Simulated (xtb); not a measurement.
# C2H6Cl2O2Zn2: geometry relaxation (part 1 of 5)

System: C2H6Cl2O2Zn2.
Method: GFN2-xTB (xtb 6.7.1 later snapshot).

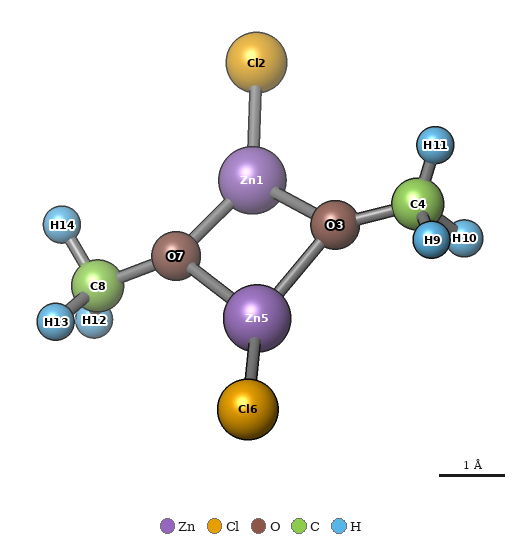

*The structure as given in the input (ball-and-stick view, seen at a tilt; atoms are numbered from 1 in the order of the input). Sticks mark near contacts.*

Bond lengths as drawn: Cl–Zn 2.06 to 2.14 Å, C–H 0.97 to 1.27 Å, C–O 1.38 to 1.43 Å and O–Zn 1.78 to 2.00 Å.

**Input (coord)**
```
$coord
      0.936189219401     -0.286803733934      2.381640732127  zn
      2.501543854735      0.138857075638      6.088433011887  cl
     -1.470584870184      1.878916891193      0.652805889752  o
     -3.022390169204      3.857233376541      1.347544802209  c
     -1.001913894015      0.017290994040     -2.542872165080  zn
     -1.904541577443      0.437396008806     -6.298305995288  cl
      1.673257997050     -1.764323898996     -0.542748240254  o
      2.925636191623     -4.088006730880     -1.109174748849  c
     -3.691825648853      4.805441254095     -0.491725634889  h
     -4.904311724935      2.999354407745      2.116720026716  h
     -2.431340529205      5.222503809800      2.428260275622  h
      2.233845251920     -5.802215093051     -0.649895711520  h
      3.584508102235     -4.000984842841     -3.412713100245  h
      4.749373079977     -3.913301550659     -0.022638918973  h
$end
```

**File xcontrol**
```
$chrg 0
$spin 0
$end
```

Run as:
```bash
xtb coord --input xcontrol --ohess normal --parallel 1 > out.txt
```

**Output**
```
* xtb version 6.7.1
   ID    Z sym.   atoms
    1   30 zn     1, 5
    2   17 cl     2, 6
    3    8 o      3, 7
    4    6 c      4, 8
    5    1 h      9-14

           -------------------------------------------------
          |                Calculation Setup                |
           -------------------------------------------------

          program call               : xtb coord --input xcontrol --ohess normal --parallel 1
          coordinate file            : coord
          omp threads                :                     1

           -------------------------------------------------
          |                 G F N 2 - x T B                 |
           -------------------------------------------------

      * Hamiltonian:
        H0-scaling (s, p, d)           1.850000    2.230000    2.230000
        zeta-weighting                 0.500000
      * Dispersion:
        s8                             2.700000
        a1                             0.520000
        a2                             5.000000
        s9                             5.000000
      * Repulsion:
        kExp                           1.500000    1.000000
        rExp                           1.000000
      * Coulomb:
        alpha                          2.000000
        third order                    shell-resolved
        anisotropic                    true
        a3                             3.000000
        a5                             4.000000
        cn-shift                       1.200000
        cn-exp                         4.000000
        max-rad                        5.000000

          ...................................................
          :                      SETUP                      :
          :.................................................:
          :  # basis functions                  50          :
          :  # atomic orbitals                  48          :
          :  # shells                           24          :
          :  # electrons                        44          :
          :  max. iterations                   250          :
          :  Hamiltonian                  GFN2-xTB          :
          :  restarted?                      false          :
          :  GBSA solvation                  false          :
          :  PC potential                    false          :
          :  electronic temp.          300.0000000     K    :
          :  accuracy                    1.0000000          :
          :  -> integral cutoff          0.2500000E+02      :
          :  -> integral neglect         0.1000000E-07      :
          :  -> SCF convergence          0.1000000E-05 Eh   :
          :  -> wf. convergence          0.1000000E-03 e    :
          :  Broyden damping             0.4000000          :
          :  net charge                          0          :
          :  unpaired electrons                  0          :
          ...................................................

 iter      E             dE          RMSdq      gap      omega  full diag
   1    -25.7734570 -0.257735E+02  0.694E+00    3.62       0.0  T
   2    -25.8646108 -0.911539E-01  0.349E+00    3.89       1.0  T
   3    -25.8661562 -0.154532E-02  0.220E+00    3.56       1.0  T
   4    -25.8695037 -0.334751E-02  0.699E-01    3.69       1.0  T
   5    -25.8692519  0.251806E-03  0.583E-01    3.61       1.0  T
   6    -25.8710520 -0.180017E-02  0.231E-01    3.64       1.0  T
   7    -25.8711379 -0.858415E-04  0.190E-01    3.67       1.0  T
   8    -25.8712898 -0.151942E-03  0.884E-02    3.64       1.0  T
   9    -25.8713306 -0.407644E-04  0.446E-02    3.65       1.0  T
  10    -25.8713345 -0.392536E-05  0.116E-02    3.65       2.3  T
  11    -25.8713346 -0.122037E-06  0.603E-03    3.65       4.4  T
  12    -25.8713347 -0.487509E-07  0.217E-03    3.65      12.3  T
  13    -25.8713347 -0.226014E-07  0.679E-04    3.65      39.4  T
  14    -25.8713347 -0.278925E-08  0.338E-04    3.65      79.0  T

   *** convergence criteria satisfied after 14 iterations ***

         #    Occupation            Energy/Eh            Energy/eV
      -------------------------------------------------------------
         1        2.0000           -1.0777078             -29.3259
       ...           ...                  ...                  ...
        16        2.0000           -0.4596405             -12.5075
        17        2.0000           -0.4568152             -12.4306
        18        2.0000           -0.4487828             -12.2120
        19        2.0000           -0.4446728             -12.1002
        20        2.0000           -0.4406810             -11.9915
        21        2.0000           -0.4371478             -11.8954
        22        2.0000           -0.4337590             -11.8032 (HOMO)
        23                         -0.2995640              -8.1516 (LUMO)
        24                         -0.2207213              -6.0061
        25                         -0.0915058              -2.4900
        26                         -0.0739892              -2.0133
        27                         -0.0553309              -1.5056
       ...                                ...                  ...
        48                          1.7740992              48.2757
      -------------------------------------------------------------
                  HL-Gap            0.1341950 Eh            3.6516 eV
             Fermi-level           -0.3666615 Eh           -9.9774 eV

 SCC (total)                   0 d,  0 h,  0 min,  0.011 sec
 SCC setup                      ...        0 min,  0.000 sec (  0.749%)
 Dispersion                     ...        0 min,  0.000 sec (  0.525%)
 classical contributions        ...        0 min,  0.000 sec (  0.100%)
 integral evaluation            ...        0 min,  0.002 sec ( 13.949%)
 iterations                     ...        0 min,  0.007 sec ( 60.377%)
 molecular gradient             ...        0 min,  0.003 sec ( 23.542%)
 printout                       ...        0 min,  0.000 sec (  0.632%)

         :::::::::::::::::::::::::::::::::::::::::::::::::::::
         ::                     SUMMARY                     ::
         :::::::::::::::::::::::::::::::::::::::::::::::::::::
         :: total energy             -25.738872245336 Eh    ::
         :: gradient norm              0.239599709735 Eh/a0 ::
         :: HOMO-LUMO gap              3.651631511773 eV    ::
         ::.................................................::
         :: SCC energy               -25.871294528648 Eh    ::
         :: -> isotropic ES            0.179759567309 Eh    ::
         :: -> anisotropic ES         -0.004574102302 Eh    ::
         :: -> anisotropic XC         -0.001153322600 Eh    ::
         :: -> dispersion             -0.011593483112 Eh    ::
         :: repulsion energy           0.132422283312 Eh    ::
         :: add. restraining           0.000000000000 Eh    ::
         :: total charge              -0.000000000000 e     ::
         :::::::::::::::::::::::::::::::::::::::::::::::::::::

      -----------------------------------------------------------
     |                   =====================                   |
     |                        A N C O P T                        |
     |                   =====================                   |
     |               Approximate Normal Coordinate               |
     |                Rational Function Optimizer                |
      -----------------------------------------------------------

          ...................................................
          :                      SETUP                      :
          :.................................................:
          :   optimization level            normal          :
          :   max. optcycles                   200          :
          :   ANC micro-cycles                  20          :
          :   degrees of freedom                36          :
          :.................................................:
          :   RF solver                   davidson          :
          :   write xtbopt.log                true          :
          :   linear?                        false          :
          :   energy convergence         0.5000000E-05 Eh   :
          :   grad. convergence          0.1000000E-02 Eh/α :
          :   maximum RF displ.          1.0000000          :
          :   Hlow (freq-cutoff)         0.1000000E-01      :
          :   Hmax (freq-cutoff)         5.0000000          :
          :   S6 in model hess.         20.0000000          :
          ...................................................

generating ANC from exact Hessian ...
Using Lindh-Hessian (1995)
 Shifting diagonal of input Hessian by    9.9087925421998541E-003
 Lowest  eigenvalues of input Hessian
    0.000000    0.000000    0.000000    0.000000    0.000000    0.000000
    0.010000    0.010842    0.011977    0.013385    0.013868    0.014274
    0.017459    0.020050    0.022972    0.027869    0.035870    0.040131
 Highest eigenvalues
    0.906792    0.938028    1.159223    1.285774    1.576254    1.727262

........................................................................
.............................. CYCLE    1 ..............................
........................................................................

 iter      E             dE          RMSdq      gap      omega  full diag
   1    -25.8713347 -0.258713E+02  0.210E-04    3.65       0.0  T
   2    -25.8713347 -0.913580E-10  0.196E-04    3.65     136.0  T
   3    -25.8713347 -0.670752E-10  0.158E-04    3.65     168.6  T
     SCC iter.                  ...        0 min,  0.002 sec
     gradient                   ...        0 min,  0.003 sec
 * total energy  :   -25.7388722 Eh     change       -0.7532464E-09 Eh
   gradient norm :     0.2396002 Eh/α   predicted     0.0000000E+00 (-100.00%)
   displ. norm   :     0.2944490 α      lambda       -0.5339986E-01
   maximum displ.:     0.1257749 α      in ANC's #34, #17, #30, ...

........................................................................
.............................. CYCLE    2 ..............................
........................................................................

 iter      E             dE          RMSdq      gap      omega  full diag
   1    -25.8907477 -0.258907E+02  0.399E-01    3.79       0.0  T
   2    -25.8908032 -0.555314E-04  0.265E-01    3.80       1.0  T
   3    -25.8907782  0.249886E-04  0.861E-02    3.83       1.0  T
   4    -25.8908009 -0.227072E-04  0.424E-02    3.81       1.0  T
   5    -25.8908146 -0.136182E-04  0.186E-02    3.82       1.4  T
   6    -25.8908157 -0.117493E-05  0.877E-03    3.82       3.0  T
   7    -25.8908162 -0.460583E-06  0.464E-03    3.82       5.8  T
   8    -25.8908162 -0.569888E-07  0.249E-03    3.82      10.7  T
   9    -25.8908163 -0.217845E-07  0.159E-03    3.82      16.8  T
  10    -25.8908163 -0.135428E-07  0.851E-04    3.82      31.4  T
  11    -25.8908163 -0.283646E-08  0.215E-04    3.82     124.3  T
     SCC iter.                  ...        0 min,  0.005 sec
     gradient                   ...        0 min,  0.003 sec
 * total energy  :   -25.7754362 Eh     change       -0.3656398E-01 Eh
   gradient norm :     0.0880729 Eh/α   predicted    -0.2901482E-01 ( -20.65%)
   displ. norm   :     0.2529972 α      lambda       -0.1610108E-01
   maximum displ.:     0.0908137 α      in ANC's #13, #30, #34, ...

........................................................................
.............................. CYCLE    3 ..............................
........................................................................

 iter      E             dE          RMSdq      gap      omega  full diag
   1    -25.9081435 -0.259081E+02  0.380E-01    3.91       0.0  T
   2    -25.9082082 -0.647293E-04  0.250E-01    3.94       1.0  T
   3    -25.9081417  0.665140E-04  0.108E-01    3.96       1.0  T
   4    -25.9082031 -0.613697E-04  0.433E-02    3.95       1.0  T
   5    -25.9082245 -0.214753E-04  0.171E-02    3.95       1.6  T
   6    -25.9082256 -0.107743E-05  0.683E-03    3.95       3.9  T
   7    -25.9082257 -0.123192E-06  0.432E-03    3.95       6.2  T
   8    -25.9082258 -0.601858E-07  0.232E-03    3.95      11.5  T
   9    -25.9082258 -0.223453E-07  0.100E-03    3.95      26.6  T
  10    -25.9082258 -0.460965E-08  0.550E-04    3.95      48.6  T
  11    -25.9082258 -0.850712E-09  0.136E-04    3.95     196.3  T
     SCC iter.                  ...        0 min,  0.005 sec
     gradient                   ...        0 min,  0.003 sec
 * total energy  :   -25.7825426 Eh     change       -0.7106325E-02 Eh
   gradient norm :     0.0380066 Eh/α   predicted    -0.8565836E-02 (  20.54%)
   displ. norm   :     0.1280271 α      lambda       -0.2785101E-02
   maximum displ.:     0.0538394 α      in ANC's #19, #12, #14, ...

........................................................................
.............................. CYCLE    4 ..............................
........................................................................
```

Time and hardware: the xtb run behind this (14 atoms in its input) needed 0.76 s of wall time on one thread of Arm Neoverse V1. The host was shared with other jobs.
